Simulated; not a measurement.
## Run report: Os (charge +1.75), atomic calculation

- system: Os with charge +1.75 in the configuration [Xe] 4f14 5d4.25 6s2 (5d: 3.25 up, 1 down).
- method: scalar-relativistic Kohn-Sham, LDA (Slater exchange, Perdew-Wang correlation), spin-polarised, spherical densities, point nucleus (the in-house radial solver)

## Input file
```
Z 76
configuration [Xe] 4f14 6s2 5d3.25 5d1
relativity scalar-relativistic
functional lda,pw
spin polarised
nucleus point
c 137.035999084
```

Energies in input and log are in hartree, lengths in bohr.

## Output
```
1s      1   1.0000       -2713.59358202
2s      1   1.0000        -473.28209570
2p      1   3.0000        -412.34205984
3s      1   1.0000        -110.71089153
3p      1   3.0000         -92.82188026
3d      1   5.0000         -72.81234177
4s      1   1.0000         -23.94440863
4p      1   3.0000         -18.07516855
4d      1   5.0000         -10.79052304
4f      1   7.0000          -2.69066229
5s      1   1.0000          -4.14785642
5p      1   3.0000          -2.63993052
6s      1   1.0000          -0.79502947
5d      1   3.2500          -0.93933381
1s      2   1.0000       -2713.59348211
2s      2   1.0000        -473.27702619
2p      2   3.0000        -412.33781245
3s      2   1.0000        -110.70844633
3p      2   3.0000         -92.81928497
3d      2   5.0000         -72.80854440
4s      2   1.0000         -23.93918543
4p      2   3.0000         -18.06989644
4d      2   5.0000         -10.78416633
4f      2   7.0000          -2.68033468
5s      2   1.0000          -4.10831791
5p      2   3.0000          -2.59184664
6s      2   1.0000          -0.76531915
5d      2   1.0000          -0.88741351
Etot -17243.06239531952
Ekin 19111.757516953177
Encl -42692.05431730824
Eh 6664.8929790736765
Exc -327.6585740381354
err 6.007268792470596e-09
it 15
```

## Orbitals

```csv
orbital,occupation,energy (eV),⟨r⟩ (bohr),outer maximum (bohr)
1s up,1,−73840.6,0.01774,0.0110
1s down,1,−73840.6,0.01774,0.0110
2s up,1,−12878.7,0.07493,0.0634
2s down,1,−12878.5,0.07493,0.0634
2p up,3,−11220.4,0.06730,0.0522
2p down,3,−11220.3,0.06730,0.0522
3s up,1,−3012.6,0.1940,0.179
3s down,1,−3012.5,0.1940,0.179
3p up,3,−2525.8,0.1947,0.177
3p down,3,−2525.7,0.1947,0.177
3d up,5,−1981.3,0.1763,0.144
3d down,5,−1981.2,0.1763,0.144
4s up,1,−651.561,0.4321,0.405
4s down,1,−651.418,0.4320,0.405
4p up,3,−491.850,0.4597,0.425
4p down,3,−491.707,0.4597,0.425
4d up,5,−293.625,0.4893,0.435
4d down,5,−293.452,0.4892,0.435
5s up,1,−112.869,1.002,0.912
5s down,1,−111.793,0.9996,0.911
4f up,7,−73.217,0.5565,0.405
4f down,7,−72.936,0.5549,0.405
5p up,3,−71.836,1.158,1.03
5p down,3,−70.528,1.155,1.02
5d up,3.25,−25.561,1.624,1.32
5d down,1,−24.148,1.640,1.32
6s up,1,−21.634,2.528,2.26
6s down,1,−20.825,2.572,2.29
```

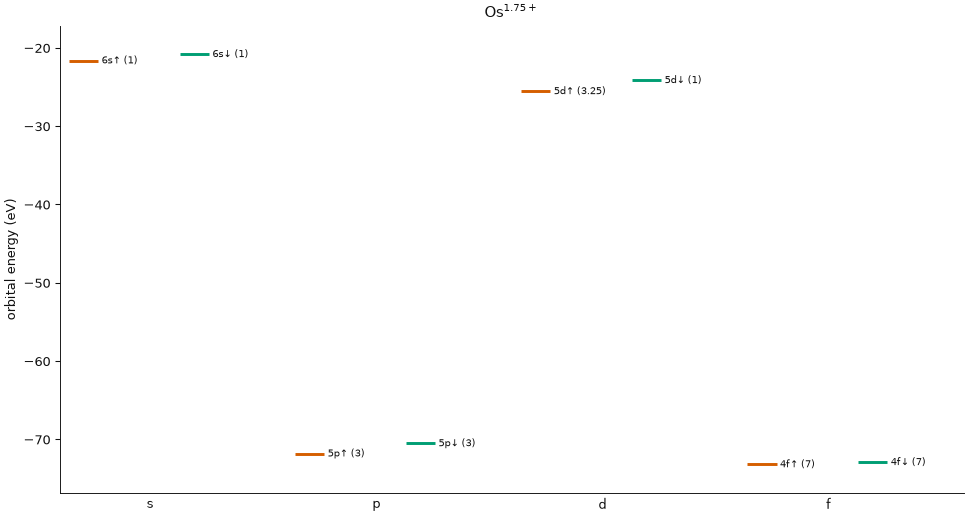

**Figure 1.** The outer levels are drawn by angular momentum (occupations in brackets, up spins at the left of each column and down spins at the right). The highest occupied level is 6s down at −20.8 eV. The highest 6 occupied levels, from the top down, are 6s down (−20.8 eV), 6s up (−21.6 eV), 5d down (−24.1 eV), 5d up (−25.6 eV), 5p down (−70.5 eV), 5p up (−71.8 eV). The largest exchange splitting (down less up) among the shells drawn in both spins is that of 5d, 1.41 eV. The open 5d shell lies under a filled one.

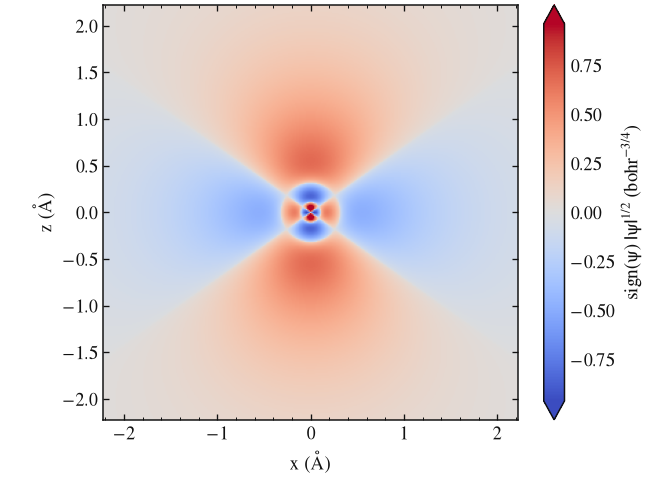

**Figure 2.** One occupied orbital of down spin is shown. In the xz plane through the nucleus, the colour gives the signed square root of ψ. (1 bohr = 0.529 Å.) The radial function comes from the spherical calculation and is multiplied by a real spherical harmonic; the overall sign is chosen so that the largest lobe of P(r) is positive; at the scalar-relativistic level it is the large component. It is 5d(z²) of down spin. It has two nodal cones about z and 2 radial nodes, at r = 0.203 and 0.600 bohr. The outermost maximum of P² lies at 1.32 bohr, ⟨r⟩ = 1.64 bohr, 90 % of the charge lies within 2.52 bohr, and the eigenvalue is −24.1 eV, with 1 electron in the shell for this spin.

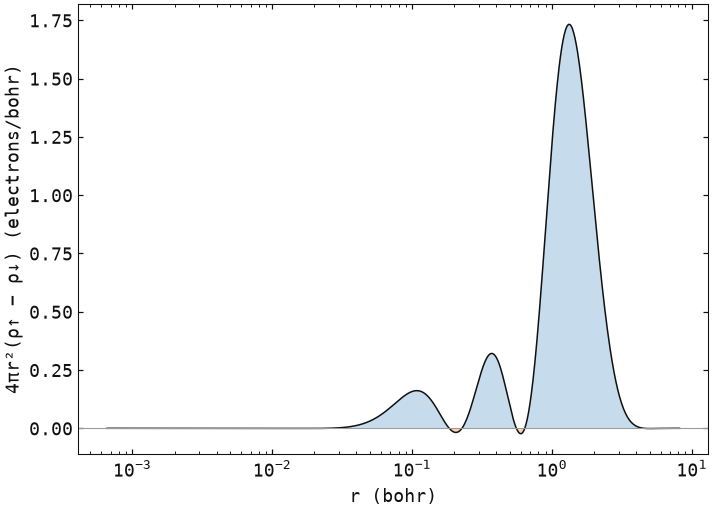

**Figure 3.** The radial spin density. The curve integrates to 2.25 unpaired electrons, held by 5d (+2.25). Its largest value, 1.73 electrons/bohr, lies near r = 1.3 bohr. Regions of the opposite sign hold 0.0032 electrons in all, from the polarisation of filled shells.

## Summary

| quantity | value |
| --- | --- |
| outcome | converged |
| total energy | −17243.0624 hartree |
| kinetic energy | 19111.7575 hartree |
| electron–nucleus energy | −42692.0543 hartree |
| Hartree energy | 6664.8930 hartree |
| exchange–correlation energy | −327.658574 hartree |
| radius at density 0.001 e/bohr³ | 4.08 bohr |
| SCF iterations | 15 |
| hardware | 1 CPU thread, shared host |

The run behind this took 0.39 s of wall time on one thread (processor not recorded).
